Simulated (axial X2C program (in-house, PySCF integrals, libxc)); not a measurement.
## Relativistic diatomic calculation for AgLi⁻

System: AgLi⁻, single determinant with Ω = 1/2.
Method: BHandHLYP, two-component X2C with atomic mean-field Coulomb and Gaunt terms, Ag dyall-acv3z, Li dyall-av3z (cores contracted) (axial X2C program (in-house, PySCF integrals, libxc)).

Input:
```
{"zs": [47, 3], "q": -1, "bas": ["dyall-acv3z", "dyall-av3z"], "levels": ["PBE0", "HF", "BHandHLYP"], "cc": true, "r0": 2.61, "thr": -2.0, "nmax": 90, "npts": 10, "nst": 2, "ntry": 6}
```

The line is the task of a batch: nuclear charges, charge, bases, the levels to run, a first guess of the distance and further settings. This report covers BHandHLYP with spin-orbit coupling. The log is that of the reference distance 2.589 Å.

Launched within a batch (the task file carries these settings):
```bash
python <driver script> task.json out
```

Output:
```
two-component X2C + atomic mean field  BHandHLYP
basis functions 210  fitting functions 903  grid points 5088
iter        total energy     max residual
   1      -5320.782459475     1.69e-01
   2      -5320.784397757     3.63e-03
   3      -5320.784533648     8.90e-03
   4      -5320.784560874     1.19e-03
   5      -5320.784561746     1.11e-04
   6      -5320.784561909     2.15e-04
   7      -5320.784561975     6.44e-05
   8      -5320.784562006     2.51e-05
   9      -5320.784562018     3.24e-05
  10      -5320.784562020     9.12e-06
converged
one-electron -7400.12576844  Coulomb 2205.91409760  exact exchange -74.94754518  xc functional -77.61827526  nuclear repulsion 28.81961635  atomic mean-field constant -2.82668710
```

The points of the curve:

| R (Å) | E (hartree) | dipole (D; origin at the first atom, positive when the second is positive) | highest filled (eV) | lowest empty (eV) |
| --- | --- | --- | --- | --- |
| 2.434 | −5320.783579 | −12.02 | 0.27 | 1.38 |
| 2.511 | −5320.784306 | −11.70 | 0.25 | 1.39 |
| 2.589 | −5320.784562 | −11.39 | 0.22 | 1.39 |
| 2.680 | −5320.784400 | −11.06 | 0.19 | 1.40 |
| 2.770 | −5320.783856 | −10.75 | 0.15 | 1.40 |

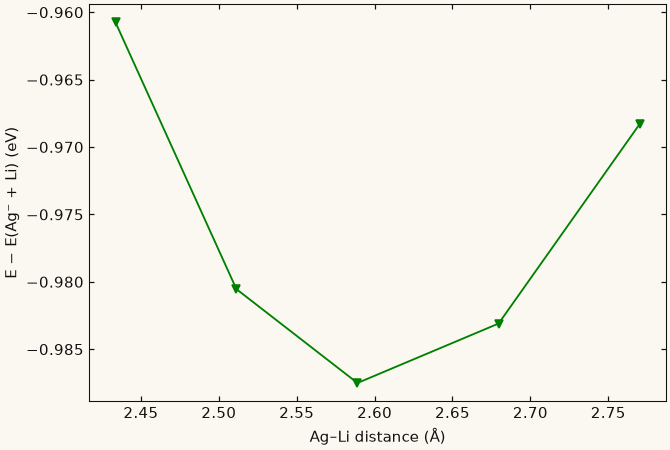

Energy at 5 bond lengths, for one set of occupations held fixed; the line joins the points. A polynomial of degree 3 through 5 points gives rₑ = 2.601 Å, ωₑ = 257.3 cm⁻¹ and Bₑ = 0.3784 cm⁻¹. The minimum lies 0.99 eV below Ag⁻ + Li, each computed as one determinant at the same level.

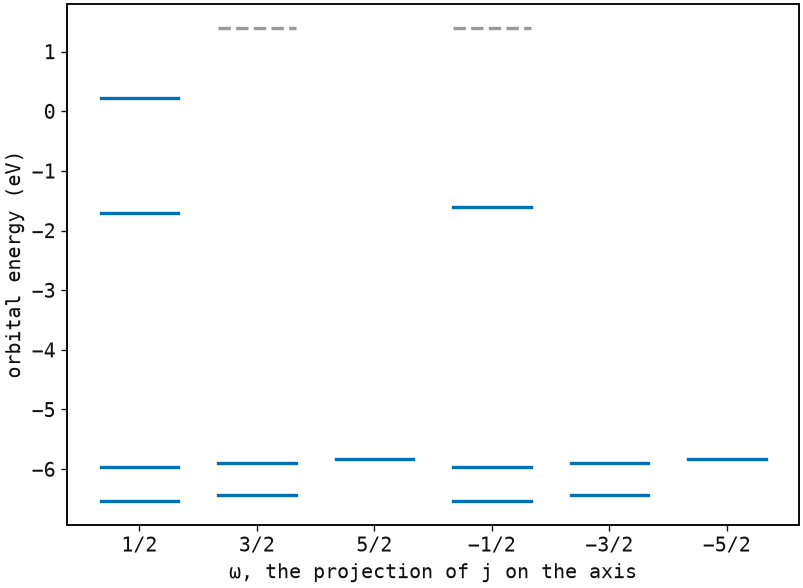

Orbital energies near the frontier at 2.59 Å, filled (solid) and empty (dashed). The highest filled spinor (1/2; 47 % Li p, 28 % Li s) lies at 0.22 eV, the lowest empty one (3/2; 100 % Li p) at 1.39 eV. A filled level above zero is held only by the finite basis .

Key numbers:

- outcome: converged; a filled level lies above zero
- bond length rₑ: 2.601 Å
- ωₑ: 257.3 cm⁻¹
- energy at the minimum: −5320.78457 hartree
- depth below the fragments: 0.99 eV
- hardware: 1 thread of Intel Xeon @ 2.60GHz (Ice Lake), 24 GiB of memory available, shared host
- wall time: 11 s
- peak memory: 0.84 GiB

Remarks:

The highest filled level (BHandHLYP, up to 0.27 eV) lies above zero. That is common for anions, where the functional's self-interaction leaves the outer electrons unbound; only the finite basis holds them, so such levels depend on it. To bear in mind: 5 of the 10 points asked for were kept.
